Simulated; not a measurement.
# Mo (Im-3m): ballistic conductance, part 2 of 3

Aim: how many channels does Mo (Im-3m) offer at the Fermi level, and how does that depend on direction?

unnamed code; plane-wave DFT, PBE, PAW files; ballistic transport by layer matching (Landauer), zero bias.

So far, lead conductance per cell (G₀): step 3 (current along the normal of (100)) 1.62.

### Step 5. Current along the normal of (111)

System of this step: Mo. It takes space group Im-3m (No. 229, cubic). Conventional cell: a = 3.147 Å, b = 3.147 Å, c = 3.147 Å, α = 90.00°, β = 90.00°, γ = 90.00°. Nearest to Mo lie 8 Mo at 2.73 Å. built on the (1 1 1) plane.

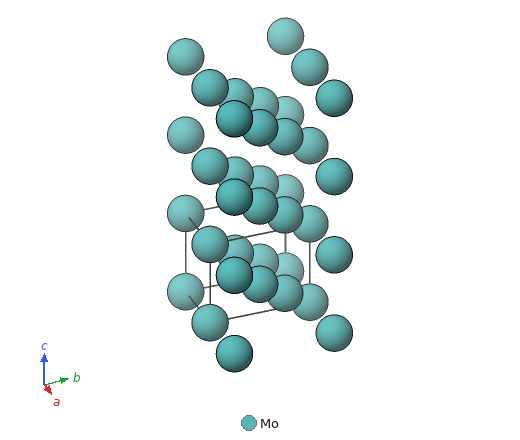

The cell of this step (molybdenum teal). 2×1×3 cells are drawn. Some periodic images of atoms are drawn too.

Contents of input.yaml:

```yaml
crystal:
  lattice:
    - [4.4505300808, 0.0, 0.0]
    - [-2.2252650404, 3.8542721103, 0.0]
    - [0.0, 0.0, 2.7253819457]
  atoms:
    - { symbol: Mo, position: [0.0, 0.0, 0.0] }
    - { symbol: Mo, position: [0.3333333333, 0.6666666667, 0.3333333333] }
    - { symbol: Mo, position: [0.6666666667, 0.3333333333, 0.6666666667] }
hamiltonian:
  xc: pbe
scf:
  occupations: { method: fermi_dirac, width: 0.1 }
kpoints:
  mp_grid: { grid: [10, 10, 14] }
output:
  transmission:
    leads: [[0, 0]]
    kmesh: [22, 22]
    e_range: [-0.27, 0.27]
    de: 0.036
```

On the command line:

```console
$ dft run input.yaml --threads 8 --pin off --max-ram 14336MiB --backend cpu --events-out ev --progress --plain --runs-dir out
```

Numbers of over 12 decimals in the logs are rounded to 6 here.

The program printed:

```text
[...]
Crystal: 3 atoms, lattice volume = 46.750 Å³
Basis set: ecut = 420 eV, 939 PW (Γ)
Bands: 26, of which v1, the nominal top of the filled ones, is band 21 counted from 1 (20 counted from 0)
Symmetry: 36 space group operations
[...]
k-points: 160 of 1400
[...]
SCF iter   1: F=—  HF=-14868.084010 eV  |F-HF|=—  |Δ(HF+E_count)|=         —  Δρ=3.01e-3  dr2=2.04e-3  ethr=1.77e-3  ⟨swp⟩=5.0  Hψ=16481  notcnv=0
[...]
SCF iter   6: F=-14868.084224 eV  HF=-14868.084224 eV  |F-HF|=1.77e-9  |Δ(HF+E_count)|=   1.23e-8  Δρ=3.21e-6  dr2=2.25e-9  ethr=1.54e-10  ⟨swp⟩=1.0  Hψ=12234  notcnv=0
SCF 1 converged in 6 iterations: F = -14868.084224 eV  dr2 = 2.25e-9
[...]
transmission: 24 of 208 steps passed
transmission: 44 of 208 steps passed
[...]
transmission: 208 of 208 steps passed
SCF converged after 6 iterations
Free energy (F): -14868.084224 eV
[...]
Internal energy: -14868.015117 eV  (E = F + TS)
E sigma→0 (E₀):  -14868.049671 eV
Entropy (-TS):   -0.069107 eV (-23.036 meV/atom)
Fermi energy:    21.209269 eV
[...]
--- Band table (eV; the first three rows and the last of 160) ---
  k-point 0: bands = [... 17 lower, 18.8505, 18.8505, 19.8092, 19.8127, 19.8127, 22.8462, 22.8462, 23.3315, ... 1 higher]
  k-point 1: bands = [... 17 lower, 18.9852, 18.9852, 19.7494, 19.7494, 19.9774, 22.7848, 22.7848, 23.3507, ... 1 higher]
  k-point 2: bands = [... 17 lower, 18.9002, 18.9002, 19.5520, 19.5520, 20.4857, 22.6666, 22.6666, 23.5313, ... 1 higher]
  k-point 159: bands = [... 17 lower, 18.7333, 19.4937, 19.6733, 19.6733, 21.3579, 21.7094, 21.7094, 25.5781, ... 1 higher]
--- Transmission ---
  basis      : 151 plane waves across, 4 finite elements along
  points     : 52, standing for a mesh of 22 x 22
[...]
crystal 0  : Mo3, at the sites [0, 0], period 2.7254 Å: whole cells are its period
[...]
filled         : 5.7 meV over the level at which it is neutral
    channels       : 2.842975e0 a spin
[...]
slowest decay  : 0.0907 /Å at (0.2273, 0.2273)
```

Wall time 2.2 min (8 threads of Arm Neoverse N1, shared host); peak memory 0.63 GiB; 11 min of CPU time.

This step gave:

```yaml
free_energy: -14868.0842 eV
energy_at_zero_smearing: -14868.0497 eV
fermi_energy: 21.21 eV
cell_area: 17.15 Å²
ballistic_conductance_of_the_lead: 1.29e15 S/m²
estimated_errors_of_the_lead_s_conductance: 0, 3.5, 0.2 % (band edges, k-mesh, distance from neutral)
lead_conductance_per_cell: 2.848 G₀
```

Per spin. Open channels, zone mean, lead against energy, zero at the Fermi level:

```
energy (eV)  open channels, zone mean, lead
     -0.270                            2.62
     -0.234                            2.58
     -0.198                            2.61
     -0.162                            2.66
     -0.126                            2.67
     -0.090                            2.77
     -0.054                            2.76
     -0.018                            2.87
      0.018                            2.84
      0.054                            2.82
      0.090                            2.86
      0.126                            2.97
      0.162                            3.12
      0.198                            3.33
      0.234                            3.45
      0.270                            3.48
```

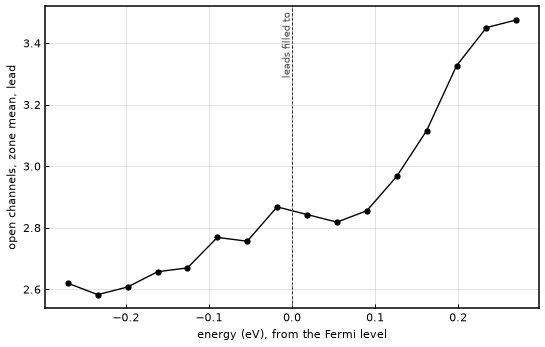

Open channels, zone mean, lead, plotted against energy.

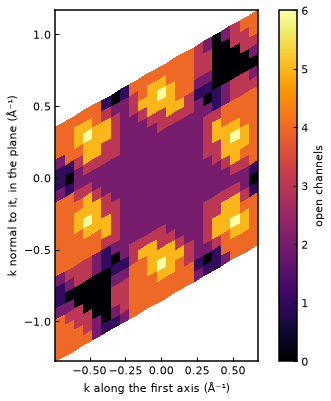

Open channels over k1 and k2. At -0.0180 eV from the Fermi level (the log's summary may quote the solved energy on the other side of it).

K parallel (0, 0); listed up to 1.5 Å⁻¹. Im kz of the slowest decaying states against energy, zero at the Fermi level:

```
energy (eV)  decay 1 (Å⁻¹)  decay 2 (Å⁻¹)  decay 3 (Å⁻¹)  decay 4 (Å⁻¹)
     -0.270          0.416          0.523          0.578           1.15
     -0.234          0.419          0.524          0.576           1.15
     -0.198          0.422          0.526          0.573           1.14
     -0.162          0.424          0.527          0.571           1.14
     -0.126          0.427          0.528          0.568           1.13
     -0.090          0.429          0.529          0.566           1.13
     -0.054          0.431          0.529          0.563           1.12
     -0.018          0.434          0.530          0.560           1.12
      0.018          0.436          0.530          0.556           1.12
      0.054          0.438          0.530          0.553           1.11
      0.090          0.441          0.530          0.549           1.11
      0.126          0.443          0.530          0.545           1.10
      0.162          0.445          0.530          0.541           1.10
      0.198          0.447          0.529          0.537           1.10
      0.234          0.449          0.529          0.533           1.09
      0.270          0.451          0.528          0.528           1.09
```

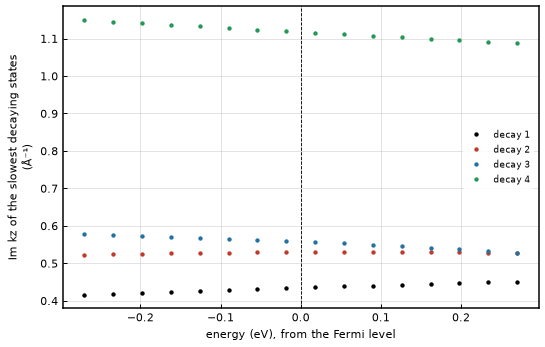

Im kz of the slowest decaying states, plotted against energy.

The ballistic conductance of the lead is 1.3e15 S/m², 6.8 % over the 1.2e15 S/m² of the last finished run, no more than the error estimates, leads' steps apart, of 5.6 and 3.5 % together.

### Step 6. Current along the normal of (211)

System of this step: Mo. Symmetry: Im-3m, No. 229, cubic system. Conventional cell: a = 3.147 Å, b = 3.147 Å, c = 3.147 Å, α = 90.00°, β = 90.00°, γ = 90.00°. Mo has 8 Mo at 2.73 Å nearest. built on the (2 1 1) plane.

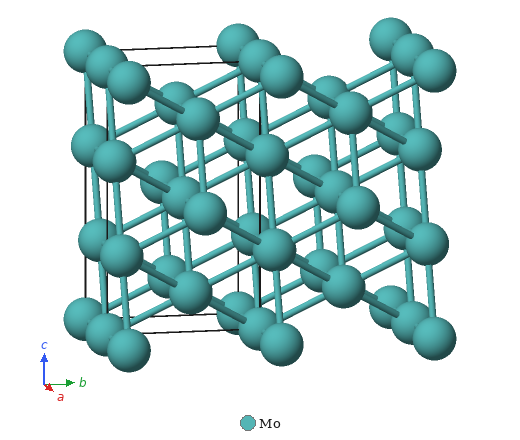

The cell of this step (molybdenum teal). 2×2×1 cells are drawn. Some periodic images of atoms are drawn too.

Contents of input.yaml:

```yaml
crystal:
  lattice:
    - [2.7253819457, 0.0, 0.0]
    - [0.0, 4.4505300808, 0.0]
    - [0.0, 0.0, 7.7085442205]
  atoms:
    - { symbol: Mo, position: [0.0, 0.0, 0.0] }
    - { symbol: Mo, position: [0.3333333333, 0.5, 0.1666666667] }
    - { symbol: Mo, position: [0.6666666667, 0.0, 0.3333333333] }
    - { symbol: Mo, position: [0.0, 0.5, 0.5] }
    - { symbol: Mo, position: [0.3333333333, 0.0, 0.6666666667] }
    - { symbol: Mo, position: [0.6666666667, 0.5, 0.8333333333] }
hamiltonian:
  xc: pbe
scf:
  occupations: { method: fermi_dirac, width: 0.1 }
kpoints:
  mp_grid: { grid: [14, 9, 5] }
output:
  transmission:
    leads: [[0, 0]]
    kmesh: [30, 18]
    e_range: [-0.27, 0.27]
    de: 0.036
```

The program printed:

```text
[...]
Crystal: 6 atoms, lattice volume = 93.500 Å³
Basis set: ecut = 420 eV, 1871 PW (Γ)
Bands: 51, of which v1, the nominal top of the filled ones, is band 42 counted from 1 (41 counted from 0)
Symmetry: 24 space group operations
[...]
k-points: 180 of 630
[...]
SCF iter   1: F=—  HF=-29736.171056 eV  |F-HF|=—  |Δ(HF+E_count)|=         —  Δρ=3.06e-3  dr2=4.30e-3  ethr=1.77e-3  ⟨swp⟩=4.4  Hψ=30055  notcnv=0
[...]
SCF iter   6: F=-29736.171748 eV  HF=-29736.171748 eV  |F-HF|=9.82e-11  |Δ(HF+E_count)|=   5.03e-9  Δρ=9.85e-7  dr2=3.17e-10  ethr=1.75e-11  ⟨swp⟩=1.0  Hψ=26500  notcnv=0
the search or the solves at the SCF's close seem to have found levels that the self-consistency loop had missed (the run counts 1). By its estimate they hold 1.88e-12 electrons. The energies and the density leave them out; if the run goes on with those levels, later outputs use occupations computed again with them
SCF 1 converged in 6 iterations: F = -29736.171748 eV  dr2 = 3.17e-10
[...]
transmission: 256 of 2560 steps passed
transmission: 512 of 2560 steps passed
[...]
transmission: 2560 of 2560 steps passed
SCF converged after 6 iterations
Free energy (F): -29736.171748 eV
[...]
Internal energy: -29736.040174 eV  (E = F + TS)
E sigma→0 (E₀):  -29736.105961 eV
Entropy (-TS):   -0.131574 eV (-21.929 meV/atom)
Fermi energy:    21.194622 eV
[...]
--- Band table (eV; the first three rows and the last of 180) ---
  k-point 0: bands = [... 38 lower, 18.9128, 19.8073, 19.8123, 19.8136, 21.9740, 21.9740, 22.8136, 22.8455, ... 5 higher]
  k-point 1: bands = [... 38 lower, 19.4461, 19.7412, 19.7763, 19.9577, 21.9664, 22.1083, 22.1140, 22.1340, ... 5 higher]
  k-point 2: bands = [... 38 lower, 19.5521, 19.6506, 20.2141, 20.3954, 21.1239, 21.1242, 22.1237, 22.3489, ... 5 higher]
  k-point 179: bands = [... 38 lower, 19.4635, 19.8820, 22.1444, 22.1575, 22.2218, 22.2378, 22.5088, 22.6514, ... 5 higher]
--- Transmission ---
  basis      : 107 plane waves across, 16 finite elements along
  points     : 160, standing for a mesh of 30 x 18
[...]
crystal 0  : Mo6, at the sites [0, 0], period 7.7085 Å: whole cells are its period
[...]
filled         : 3.5 meV under the level at which it is neutral
    channels       : 1.944444e0 a spin
[...]
```

Run time: 12 min. Hardware: 8 threads; peak memory 0.85 GiB; 28 min of CPU time.

Numbers from this step:

```yaml
free_energy: -29736.1717 eV
energy_at_zero_smearing: -29736.1060 eV
fermi_energy: 21.19 eV
cell_area: 12.13 Å²
ballistic_conductance_of_the_lead: 1.24e15 S/m²
estimated_errors_of_the_lead_s_conductance: 0, 4.9, 0.1 % (band edges, k-mesh, distance from neutral)
lead_conductance_per_cell: 1.947 G₀
```

Per spin. The open channels, zone mean, lead by energy, zero at the Fermi level:

```
energy (eV)  open channels, zone mean, lead
     -0.270                            1.89
     -0.234                            1.89
     -0.198                            1.88
     -0.162                            1.87
     -0.126                            1.85
     -0.090                            1.84
     -0.054                            1.91
     -0.018                            1.94
      0.018                            1.94
      0.054                            1.99
      0.090                            2.04
      0.126                            2.06
      0.162                            2.09
      0.198                            2.26
      0.234                            2.39
      0.270                             2.4
```

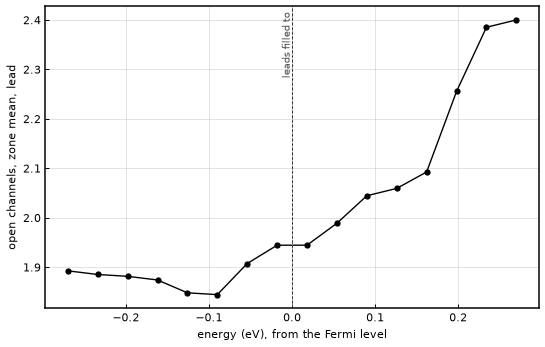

Open channels, zone mean, lead, plotted against energy.

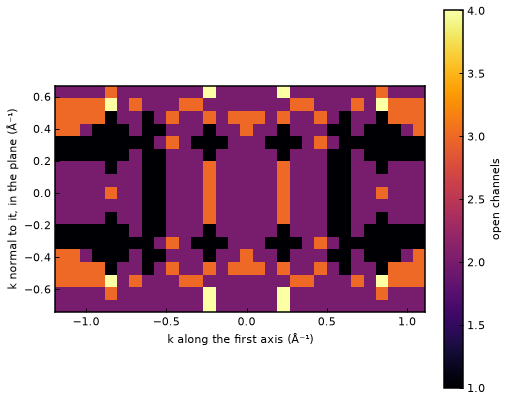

Open channels over k1 and k2. At -0.0180 eV from the Fermi level (the log's summary may quote the solved energy on the other side of it).

K parallel (0, 0); listed up to 1.5 Å⁻¹. The Im kz of the slowest decaying states by energy, zero at the Fermi level:

```
energy (eV)  decay 1 (Å⁻¹)  decay 2 (Å⁻¹)  decay 3 (Å⁻¹)  decay 4 (Å⁻¹)
     -0.270          0.382          0.471          0.533          0.616
     -0.234          0.385          0.469          0.525          0.615
     -0.198          0.388          0.467          0.517          0.614
     -0.162          0.390          0.464          0.509          0.613
     -0.126          0.393          0.462          0.500          0.611
     -0.090          0.396          0.459          0.492          0.610
     -0.054          0.398          0.456          0.483          0.608
     -0.018          0.401          0.453          0.474          0.607
      0.018          0.403          0.450          0.464          0.605
      0.054          0.406          0.447          0.454          0.603
      0.090          0.408          0.444          0.444          0.601
      0.126          0.410          0.433          0.441          0.599
      0.162          0.412          0.422          0.438          0.596
      0.198          0.411          0.414          0.434          0.594
      0.234          0.399          0.416          0.431          0.591
      0.270          0.386          0.418          0.427          0.589
```

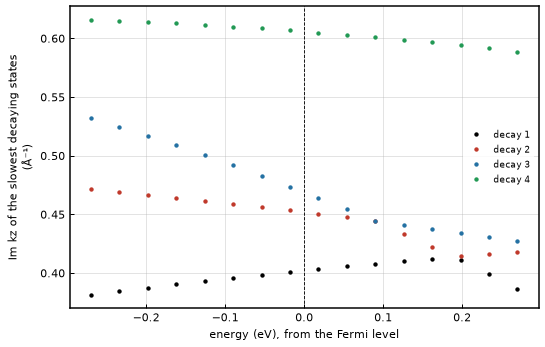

Im kz of the slowest decaying states against energy.

The ballistic conductance of the lead is 1.2e15 S/m², 3.3 % under the 1.3e15 S/m² of the last finished run, within the error estimates, leads' steps apart, of 3.5 and 4.9 %.

### Step 7. Figures of merit

This step: plane-wave DFT, PBE, PAW files; ballistic transport by layer matching (Landauer), zero bias; Drude sums at 300 K from the states by energy.

This step gave:

```yaml
neutral_level: 0.01071 eV from the run's Fermi level
dos_at_the_fermi_level: 0.5917 states/eV a cell
dos_at_the_fermi_level_per_atom: 0.5917 states/eV an atom
plasma_energies: 8.668, 8.668, 8.668 eV
r_m_s_fermi_speed: 870135 m/s
resistivity_x_relaxation_time_principal_values: 6.51e-22, 6.51e-22, 6.51e-22 Ω m s
resistivity_x_relaxation_time: 6.51e-22 Ω m s
```

Conductivity over relaxation time, 300 K, Cartesian axes of the cell (S/(m s)):

```
1535390000000000065536                      0                      0
                     0 1535390000000000065536                      0
                     0                      0 1535390000000000065536
```

Density of states, thermal kernel of 300 K against energy, zero at the neutral level; read off at these points:

```
energy (eV)  density of states, thermal kernel of 300 K (states/eV a cell)
      -1.40                                                           1.09
      -1.20                                                          0.685
      -1.00                                                          0.588
      -0.80                                                          0.537
      -0.60                                                          0.514
      -0.40                                                          0.514
      -0.20                                                          0.537
       0.00                                                          0.592
       0.20                                                          0.858
       0.40                                                          0.942
       0.60                                                           1.00
       0.80                                                           1.09
       1.00                                                           1.25
       1.15                                                           1.33
       1.20                                                           1.32
       1.40                                                           1.29
```

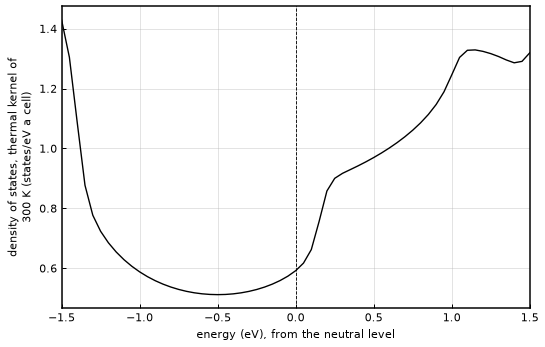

Density of states, thermal kernel of 300 K against energy.

Squared plasma energy, xx = yy = zz against chemical potential, zero at the neutral level:

```
chemical potential (eV)  squared plasma energy, xx = yy = zz (eV²)
                  -1.50                                       96.1
                  -1.25                                       87.0
                  -1.00                                       81.5
                  -0.75                                       77.5
                  -0.50                                       75.3
                  -0.25                                       74.5
                   0.00                                       75.1
                   0.25                                       81.8
                   0.50                                       93.4
                   0.75                                        101
                   1.00                                        104
                   1.25                                       99.8
                   1.50                                       91.1
```

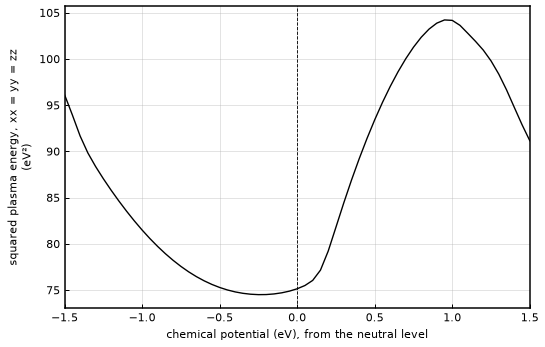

Squared plasma energy, xx = yy = zz, plotted against chemical potential.

The last column is rho x lambda for a spherical Fermi surface alone. Sharvin, by row:

```
   run  G per area (S/m²)  0.75 / (G per area) (Ω m²)
hkl100            1.27e15                    5.93e-16
hkl110            1.20e15                    6.23e-16
hkl111            1.29e15                    5.83e-16
hkl211            1.24e15                    6.03e-16
```

### Step 8. Transmission mesh of span 20 Å

This step: plane-wave DFT, PBE, PAW files; ballistic transport by layer matching (Landauer), zero bias.

System of this step: Mo. It takes space group Im-3m (No. 229, cubic). The conventional cell has a = 3.147 Å, b = 3.147 Å, c = 3.147 Å, α = 90.00°, β = 90.00°, γ = 90.00°. Mo has 8 Mo at 2.73 Å nearest. built on the (1 1 0) plane.

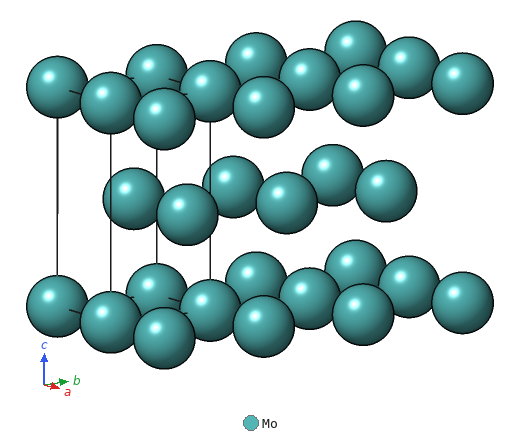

The cell of this step (molybdenum teal). 2×3×1 cells are drawn. Some periodic images of atoms are drawn too.

Contents of input.yaml:

```yaml
crystal:
  lattice:
    - [2.7253819457, 0.0, 0.0]
    - [-0.9084606486, 2.5695147402, 0.0]
    - [0.0, 0.0, 4.4505300808]
  atoms:
    - { symbol: Mo, position: [0.0, 0.0, 0.0] }
    - { symbol: Mo, position: [0.5, 0.5, 0.5] }
hamiltonian:
  xc: pbe
scf:
  occupations: { method: fermi_dirac, width: 0.1 }
kpoints:
  mp_grid: { grid: [15, 15, 9] }
output:
  transmission: { leads: [[0, 0]], kmesh: [8, 8], e_range: [-0.27, 0.27], de: 0.036 }
```

The program printed:

```text
[...]
Crystal: 2 atoms, lattice volume = 31.167 Å³
Basis set: ecut = 420 eV, 633 PW (Γ)
Bands: 18, of which v1, the nominal top of the filled ones, is band 14 counted from 1 (13 counted from 0)
Symmetry: 16 space group operations
[...]
k-points: 320 of 2025
[...]
SCF iter   1: F=—  HF=-9912.058757 eV  |F-HF|=—  |Δ(HF+E_count)|=         —  Δρ=2.67e-3  dr2=1.13e-3  ethr=1.77e-3  ⟨swp⟩=5.1  Hψ=25645  notcnv=0
[...]
SCF iter   6: F=-9912.058607 eV  HF=-9912.058607 eV  |F-HF|=3.38e-8  |Δ(HF+E_count)|=   1.48e-7  Δρ=1.50e-5  dr2=3.95e-8  ethr=3.57e-10  ⟨swp⟩=2.0  Hψ=11547  notcnv=0
SCF 1 converged in 6 iterations: F = -9912.058607 eV  dr2 = 3.95e-8
[...]
transmission: 24 of 168 steps passed
transmission: 40 of 168 steps passed
[...]
transmission: 168 of 168 steps passed
SCF converged after 6 iterations
Free energy (F): -9912.058607 eV
[...]
Internal energy: -9912.016384 eV  (E = F + TS)
E sigma→0 (E₀):  -9912.037496 eV
Entropy (-TS):   -0.042223 eV (-21.112 meV/atom)
Fermi energy:    21.165690 eV
[...]
--- Band table (eV; the first three rows and the last of 320) ---
  k-point 0: bands = [... 10 lower, 17.7697, 19.8103, 19.8121, 19.8147, 22.8115, 22.8465, 22.8470, 22.8792]
  k-point 1: bands = [... 10 lower, 17.8199, 19.7369, 19.7998, 19.9393, 22.3096, 22.7307, 22.8484, 22.9856]
  k-point 2: bands = [... 10 lower, 17.9675, 19.5207, 19.7452, 20.3207, 21.4318, 22.4745, 22.8596, 22.8717]
  k-point 319: bands = [... 10 lower, 17.4193, 18.2909, 19.8910, 20.9840, 21.3609, 21.7763, 25.3493, 25.4874]
--- Transmission ---
  basis      : 63 plane waves across, 8 finite elements along
  points     : 21, standing for a mesh of 8 x 8
[...]
crystal 0  : Mo2, at the sites [0, 0], period 4.4505 Å: whole cells are its period
[...]
filled         : 30.5 meV over the level at which it is neutral
    channels       : 1.000000e0 a spin
[...]
slowest decay  : 0.0717 /Å at (0.3750, 0.1250)
```

Run time: 13 s. Hardware: 8 threads; peak memory 0.4 GiB.

The run finished with changed settings (output.transmission.kmesh = [8, 8]); it serves as a test.

[end of part 2 of 3]

[Logs are printed without paths, hosts, clocks, repeated set-up lines and the standing remarks that a program may print on its own settings, such as how far it seeks lower states.]

[Hosts, paths, dates, database ids (printed as entryN), source tags and the programs' standing remarks are cut or masked in the printed files.]
